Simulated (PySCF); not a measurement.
```xyz
19

C    -2.6774   -0.9034   -1.2395
C    -2.5016    0.0521   -0.3444
C    -1.4590    0.0304    0.7370
B    -0.4109    1.1387    0.3082
Si    1.3013    0.6816   -0.4967
N     1.1208   -0.6575   -1.5921
Si    2.8724    0.2387    1.1845
H    -2.0796   -1.8004   -1.2426
H    -3.4372   -0.8388   -1.9996
H    -3.1225    0.9380   -0.3722
H    -1.0470   -0.9775    0.8135
H    -1.9503    0.2678    1.6847
H    -0.6986    2.2544    0.5367
H     1.9224    1.6840   -1.3921
H     0.4498   -1.3772   -1.3814
H     1.9392   -1.0725   -2.0074
H     3.1128    1.3777    2.0754
H     2.4680   -0.8673    2.0661
H     4.1877   -0.1596    0.6695
```

Geometry: GFN2-xTB.

Level of theory: CAM-B3LYP/def2-SVPD, SCF density, gas phase in PySCF.

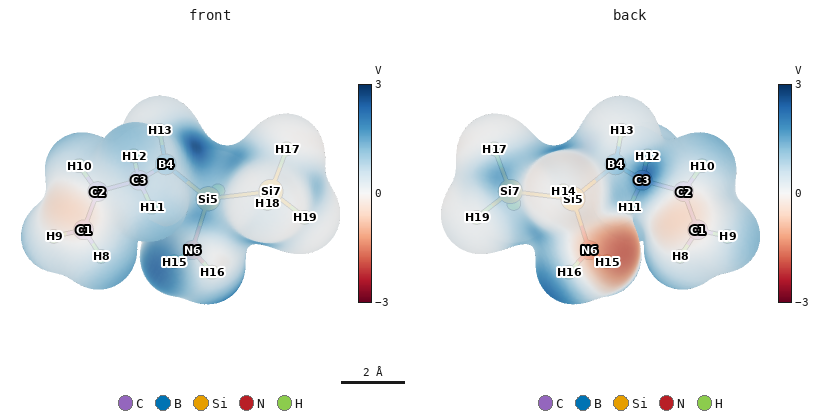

C₃H₁₂BNSi₂. The molecular electrostatic potential painted on the density surface at 0.004 e/bohr³, seen from the front and from behind; the colour scale runs from red (negative) to blue (positive).

**Which sites attract a positive test charge, and which a negative one?**

A positive charge is drawn to the negative regions and a negative charge to the positive ones. The most negative region (about −1.6 V) lies over N6, the most positive (about +2.3 V) over B4. N6 is a likely acceptor of a hydrogen bond.

**How polar is the molecule by this calculation?**

Its dipole moment is 1.44 D.

Timing: the TDDFT CAM-B3LYP/def2-SVPD run behind this (19 atoms in its input) needed 2.1 min (wall time) on one thread of Arm Neoverse N1, with a peak memory of 1.1 GiB. The host was shared with other jobs.
